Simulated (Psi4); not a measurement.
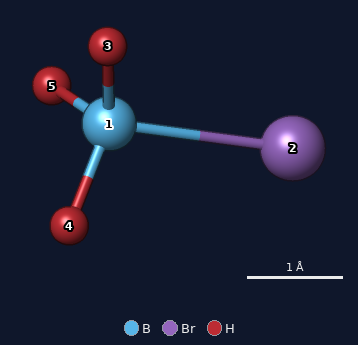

Fig. 1: The input geometry (ball-and-stick view, seen at a tilt; atoms are numbered from 1 in the order of the input).

**Single-point calculation, with input and output: BH$_{3}$Br (charge −1)**

BH$_{3}$Br, charge −1, computed with SCS(N)-MP2/6-311G, RHF (Psi4 1.11).

The geometry comes from this level: GFN2-xTB.

## Input (bbrh3.dat)
```
memory 1600 mb

molecule {
  -1 1
  B      0.19944170    -0.08942184     0.27537089
  Br    -1.97321422     0.88393829    -2.72371896
  H      2.33201652    -0.41044851    -0.49191461
  H     -0.66620405    -2.01573306     1.15847770
  H      0.10796005     1.63166513     1.78180387
  units bohr
}

set scf_type pk
set freeze_core true
set e_convergence 1e-07

e, wfn = energy('scs(n)-mp2/6-311G', return_wfn=True)
```

Hardware: 1 thread of INTEL XEON PLATINUM @ 2.30GHz (Emerald Rapids), 24 GiB of memory available, shared host.

Run as:
```bash
psi4 bbrh3.dat bbrh3.out -n 1
```

## The program's output
```
Psi4 1.11 release

   => Loading Basis Set <=

    Name: 6-311G
    Role: ORBITAL
    Keyword: BASIS

         ---------------------------------------------------------
                                   SCF
                              RHF Reference
                        1 Threads,   1525 MiB Core
         ---------------------------------------------------------

  ==> Geometry <==

    Molecular point group: c1
    Full point group: C1

    Geometry (in Bohr), charge = -1, multiplicity = 1:

       Center              X                  Y                   Z               Mass
    ------------   -----------------  -----------------  -----------------  -----------------
         B            1.831906399936    -0.820706583097     2.528729526950    11.009305360000
         BR          -0.340749520064     0.152653546903    -0.470360323050    78.918337600000
         H            3.964481219936    -1.141733253097     1.761444026950     1.007825032230
         H            0.966260649936    -2.747017803097     3.411836336950     1.007825032230
         H            1.740424749936     0.900380386903     4.035162506950     1.007825032230

  Running in c1 symmetry.

  Rotational constants: A =      4.18021  B =      0.30580  C =      0.30580 [cm^-1]
  Rotational constants: A = 125319.58364  B =   9167.70842  C =   9167.57017 [MHz]
  Nuclear repulsion =   73.969301091074627

  Charge       = -1
  Multiplicity = 1
  Electrons    = 44
  Nalpha       = 22
  Nbeta        = 22

  ==> Algorithm <==

  SCF Algorithm Type is PK.
  DIIS enabled.
  MOM disabled.
  Fractional occupation disabled.
  Guess Type is SAD.
  Energy threshold   = 1.00e-07
  Density threshold  = 1.00e-08
  Integral threshold = 1.00e-12

  ==> Primary Basis <==

  Basis Set: 6-311G
    Blend: 6-311G
    Number of shells: 33
    Number of basis functions: 61
    Number of Cartesian functions: 63
    Spherical Harmonics?: true
    Max angular momentum: 2

  ==> Integral Setup <==

  Using in-core PK algorithm.
   Calculation information:
      Number of atoms:                   5
      Number of AO shells:              33
      Number of primitives:             64
      Number of atomic orbitals:        63
      Number of basis functions:        61

      Integral cutoff                 1.00e-12
      Number of threads:                 1

  Performing in-core PK
  Using 3577772 doubles for integral storage.
  We computed 144774 shell quartets total.
  Whereas there are 157641 unique shell quartets.

  ==> DiskJK: Disk-Based J/K Matrices <==

    J tasked:                  Yes
    K tasked:                  Yes
    wK tasked:                  No
    Memory [MiB]:             1144
    Schwarz Cutoff:          1E-12

  Minimum eigenvalue in the overlap matrix is 8.4160149741E-03.
  Reciprocal condition number of the overlap matrix is 1.5813663581E-03.
    Using symmetric orthogonalization.

  ==> Pre-Iterations <==

  SCF Guess: Superposition of Atomic Densities via on-the-fly atomic UHF (no occupation information).

   -------------------------
    Irrep   Nso     Nmo
   -------------------------
     A         61      61
   -------------------------
    Total      61      61
   -------------------------

  ==> Iterations <==

                        Total Energy        Delta E     RMS |[F,P]|

   @RHF iter SAD: -2596.51334717326972   -2.59651e+03   0.00000e+00
   @RHF iter   1: -2598.50305038603619   -1.98970e+00   2.75421e-02 DIIS/ADIIS
   @RHF iter   2: -2598.70702880117187   -2.03978e-01   1.75477e-02 DIIS/ADIIS
   @RHF iter   3: -2598.80030358408385   -9.32748e-02   1.29631e-03 DIIS/ADIIS
   @RHF iter   4: -2598.80102217286685   -7.18589e-04   1.03177e-04 DIIS/ADIIS
   @RHF iter   5: -2598.80107052491121   -4.83520e-05   2.87854e-05 DIIS
   @RHF iter   6: -2598.80107496744176   -4.44253e-06   6.69405e-06 DIIS
   @RHF iter   7: -2598.80107511056303   -1.43121e-07   1.24801e-06 DIIS
   @RHF iter   8: -2598.80107511977167   -9.20863e-09   2.28391e-07 DIIS
   @RHF iter   9: -2598.80107512012728   -3.55612e-10   2.30770e-08 DIIS
   @RHF iter  10: -2598.80107512013274   -5.45697e-12   3.25420e-09 DIIS
  Energy and wave function converged.

  ==> Post-Iterations <==

    Orbital Energies [Eh]
    ---------------------

    Doubly Occupied:

       1A   -489.758665     2A    -64.889625     3A    -58.249904
       4A    -58.249041     5A    -58.249041     6A     -9.572483
       7A     -7.369822     8A     -7.185314     9A     -7.180549
      10A     -7.180549    11A     -2.922605    12A     -2.920813
      13A     -2.920813    14A     -2.915853    15A     -2.915853
      16A     -0.775681    17A     -0.481571    18A     -0.272972
      19A     -0.272931    20A     -0.230486    21A     -0.170146
      22A     -0.170137

    Virtual:

      23A      0.363650    24A      0.389884    25A      0.420995
      26A      0.420999    27A      0.555664    28A      0.555682
      29A      0.569492    30A      0.648744    31A      0.648745
      32A      0.691351    33A      0.806968    34A      0.897589
      35A      0.897640    36A      0.986688    37A      1.032592
      38A      2.299288    39A      2.345065    40A      2.345098
      41A      2.466703    42A      2.466707    43A      2.502097
      44A      2.824877    45A      2.927256    46A      2.927296
      47A      3.870413    48A      3.870413    49A      3.877715
      50A      3.877720    51A      3.984969    52A      7.324369
      53A      8.370632    54A      8.370633    55A      8.425086
      56A     15.171942    57A     49.639413    58A    294.073642
      59A    294.073643    60A    294.141979    61A   1028.551153

    Final Occupation by Irrep:
              A
    DOCC [    22 ]
    NA   [    22 ]
    NB   [    22 ]

  @RHF Final Energy: -2598.80107512013274

   => Energetics <=

    Nuclear Repulsion Energy =             73.9693010910746267
    One-Electron Energy =               -3775.8310425395902712
    Two-Electron Energy =                1103.0606663283826947
    Total Energy =                      -2598.8010751201327366

Computation Completed

Properties will be evaluated at   0.000000,   0.000000,   0.000000 [a0]

Properties computed using the SCF density matrix

 Multipole Moments:

 ------------------------------------------------------------------------------------
     Multipole            Electronic (a.u.)      Nuclear  (a.u.)        Total (a.u.)
 ------------------------------------------------------------------------------------

 L = 1.  Multiply by 2.5417464519 to convert [e a0] to [Debye]
 Dipole X            :         -4.7507258            3.9044654           -0.8462604
 Dipole Y            :          2.1281072           -1.7490294            0.3790777
 Dipole Z            :         -6.5576175            5.3894792           -1.1681383
 Magnitude           :                                                    1.4914435

 ------------------------------------------------------------------------------------

	total time  =          0 seconds =       0.00 minutes
 MINTS: Wrapper to libmints.

   Calculation information:
      Number of threads:                 1
      Number of atoms:                   5
      Number of AO shells:              33
      Number of SO shells:              33
      Number of primitives:             64
      Number of atomic orbitals:        63
      Number of basis functions:        61

      Number of irreps:                  1
      Integral cutoff                 1.00e-12
      Number of functions per irrep: [  61 ]

 OEINTS: Overlap, kinetic, potential, dipole, and quadrupole integrals
         stored in file 35.

      Computing two-electron integrals...done
      Computed 1414794 non-zero two-electron integrals.
        Stored in file 33.

  Module OCC Options:
  ----------------------------------------------------------------------------
  ACTIVE                        => (empty)
  BASIS_RELATIVISTIC            => (empty)
  BENCH                         => (empty)
  CACHELEVEL                    => (empty)
  CCL_ENERGY                    => (empty)
  CC_MAXITER                    => (empty)
  CC_TYPE                       => (empty)
  CEPA_OS_SCALE                 => (empty)
  CEPA_SOS_SCALE                => (empty)
  CEPA_SS_SCALE                 => (empty)
  CEPA_TYPE                     => (empty)
  CI_TYPE                       => (empty)
  CUBEPROP_BASIS_FUNCTIONS      => (empty)
  CUBEPROP_FILEPATH             => (empty)
  CUBEPROP_ISOCONTOUR_THRESHOLD => (empty)
  CUBEPROP_ORBITALS             => (empty)
  CUBEPROP_TASKS                => (empty)
  CUBIC_BASIS_TOLERANCE         => (empty)
  CUBIC_BLOCK_MAX_POINTS        => (empty)
  CUBIC_GRID_OVERAGE            => (empty)
  CUBIC_GRID_SPACING            => (empty)
  CUTOFF                        => (empty)
  DDX                           => (empty)
  DEBUG                         => (empty)
  DERTYPE                       => (empty)
  DF_BASIS_CC                   => (empty)
  DIE_IF_NOT_CONVERGED          => (empty)
  DIIS_MAX_VECS                 => (empty)
  DIIS_MIN_VECS                 => (empty)
  DKH_ORDER                     => (empty)
  DOCC                          => (empty)
  DO_DIIS                       => (empty)
  DO_LEVEL_SHIFT                => (empty)
  DO_SCS                        => (empty)
  DO_SOS                        => (empty)
  E3_SCALE                      => (empty)
  EA_POLES                      => (empty)
  EKT_EA                        => (empty)
  EKT_IP                        => (empty)
  EP_EA_POLES                   => (empty)
  EP_IP_POLES                   => (empty)
  EP_MAXITER                    => (empty)
  EXTERNAL_POTENTIAL_SYMMETRY   => (empty)
  E_CONVERGENCE                 => 1e-07           !
  FREEZE_CORE                   => TRUE            !
  FREEZE_CORE_POLICY            => (empty)
  FROZEN_DOCC                   => (empty)
  FROZEN_UOCC                   => (empty)
  INTEGRAL_PACKAGE              => (empty)
  IP_POLES                      => (empty)
  LEVEL_SHIFT                   => (empty)
  LITERAL_CFOUR                 => (empty)
  LS_THC_BASIS_TOLERANCE        => (empty)
  LS_THC_DF                     => (empty)
  LS_THC_PRUNING_SCHEME         => (empty)
  LS_THC_RADIAL_POINTS          => (empty)
  LS_THC_SPHERICAL_POINTS       => (empty)
  LS_THC_S_EPSILON              => (empty)
  LS_THC_WEIGHTS_TOLERANCE      => (empty)
  MAT_NUM_COLUMN_PRINT          => (empty)
  MAX_MOGRAD_CONVERGENCE        => (empty)
  MAX_RADIAL_MOMENT             => (empty)
  MBIS_D_CONVERGENCE            => (empty)
  MBIS_MAXITER                  => (empty)
  MBIS_PRUNING_SCHEME           => (empty)
  MBIS_RADIAL_POINTS            => (empty)
  MBIS_SPHERICAL_POINTS         => (empty)
  MOGRAD_DAMPING                => (empty)
  MOLDEN_WITH_VIRTUAL           => (empty)
  MO_MAXITER                    => (empty)
  MO_READ                       => (empty)
  MO_STEP_MAX                   => (empty)
  MO_WRITE                      => (empty)
  MP2_OS_SCALE                  => (empty)
  MP2_SOS_SCALE                 => (empty)
  MP2_SOS_SCALE2                => (empty)
  MP2_SS_SCALE                  => (empty)
  MP2_TYPE                      => (empty)
  MP_TYPE                       => (empty)
  NAT_ORBS                      => (empty)
  NUM_FROZEN_DOCC               => (empty)
  NUM_FROZEN_UOCC               => (empty)
  NUM_GPUS                      => (empty)
  OCC_ORBS_PRINT                => (empty)
  OEPROP                        => (empty)
  OPT_METHOD                    => (empty)
  ORBITAL_OPTIMIZER_PACKAGE     => (empty)
  ORB_OPT                       => FALSE           !
  ORB_RESP_SOLVER               => (empty)
  ORTH_TYPE                     => (empty)
  OS_SCALE                      => (empty)
  PARENT_SYMMETRY               => (empty)
  PCG_BETA_TYPE                 => (empty)
  PCG_CONVERGENCE               => (empty)
  PCG_MAXITER                   => (empty)
  PCM                           => (empty)
  PE                            => (empty)
  PRINT                         => (empty)
  PRINT_NOONS                   => (empty)
  PROPERTIES                    => (empty)
  PROPERTIES_ORIGIN             => (empty)
  PUREAM                        => (empty)
  QC_MODULE                     => (empty)
  RAS1                          => (empty)
  RAS2                          => (empty)
  RAS3                          => (empty)
  RAS4                          => (empty)
  RELATIVISTIC                  => (empty)
  RELAXED                       => (empty)
  REMP_A                        => (empty)
  RESTRICTED_DOCC               => (empty)
  RESTRICTED_UOCC               => (empty)
  RMS_MOGRAD_CONVERGENCE        => (empty)
  R_CONVERGENCE                 => (empty)
  SCF_TYPE                      => PK              !
  SCREENING                     => (empty)
  SCS_TYPE                      => (empty)
  SOCC                          => (empty)
  SOS_TYPE                      => (empty)
  SPIN_SCALE_TYPE               => SCSN            !
  SS_SCALE                      => (empty)
  SYMMETRIZE                    => (empty)
  TPDM_ABCD_TYPE                => (empty)
  WFN                           => (empty)
  WFN_TYPE                      => OMP2            !
  WRITER_FILE_LABEL             => (empty)
  ZORA_BASIS_TOLERANCE          => (empty)
  ZORA_NR_DEBUG                 => (empty)
  ZORA_PRUNING_SCHEME           => (empty)
  ZORA_RADIAL_POINTS            => (empty)
  ZORA_SPHERICAL_POINTS         => (empty)

 ==============================================================================
 ==============================================================================
 ==============================================================================

                             MP2

 ==============================================================================
 ==============================================================================
 ==============================================================================

	MO spaces per irreps...

	IRREP   FC    OCC   VIR  FV
	==============================
	   A    10    12    39    0
	==============================

	Memory is   1600 MB
	Cost of iabc is      8 MB
	Cost of abcd is     16 MB
	Switching to the incore algorithm for iabc..
	Switching to the incore algorithm for abcd..

	Computing MP2 energy using SCF MOs (Canonical MP2)...
	==============================================================================
	Nuclear Repulsion Energy (a.u.)    :    73.96930109107463
	SCF Energy (a.u.)                  : -2598.80107512013274
	REF Energy (a.u.)                  : -2598.80107512013274
	Alpha-Alpha Contribution (a.u.)    :    -0.03866154092287
	Alpha-Beta Contribution (a.u.)     :    -0.18849139818840
	Beta-Beta Contribution (a.u.)      :    -0.03866154092287
	Scaled_SS Correlation Energy (a.u.):    -0.02577436061524
	Scaled_OS Correlation Energy (a.u.):    -0.22618967782608
	SCS-MP2 Total Energy (a.u.)        : -2599.05303915857394
	SOS-MP2 Total Energy (a.u.)        : -2599.04611393777759
	SCSN-MP2 Total Energy (a.u.)       : -2598.93716374418091
	SCS-MP2-VDW Total Energy (a.u.)    : -2599.08100565073619
	SOS-PI-MP2 Total Energy (a.u.)     : -2599.06496307759653
	MP2 Correlation Energy (a.u.)      :    -0.26581448003413
	MP2 Total Energy (a.u.)            : -2599.06688960016709
	==============================================================================

	total time  =          0 seconds =       0.00 minutes

    Psi4 run time: 0:00:00.94
```

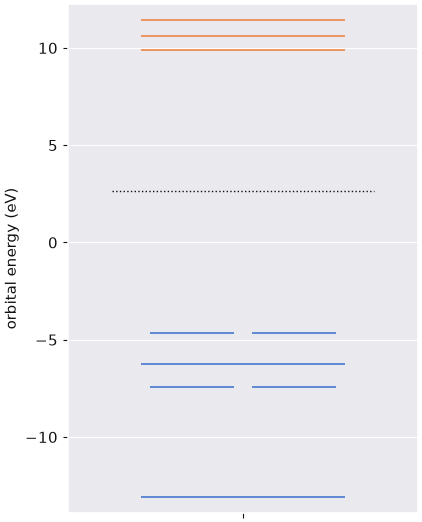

Fig. 2: Orbital energies near the frontier (SCF reference); the dotted line parts filled from empty levels, and levels within 0.02 eV of each other stand side by side. Highest filled −4.63 eV, lowest empty 9.90 eV, 14.53 eV apart.

## Results in brief

| quantity | value |
| --- | --- |
| outcome | converged |
| total energy | −2598.937164 hartree |
| SCF energy | −2598.801075 hartree |
| MP2 energy | −2599.066890 hartree |
| correlation energy | −0.136089 hartree |
| basis functions | 61 |
| HOMO of the SCF reference | −4.63 eV |
| LUMO of the SCF reference | 9.90 eV |
| wall time | 1.6 s |
| peak memory | 0.24 GiB |

Settings chosen away from the usual ones: e_convergence set to 1e-07.
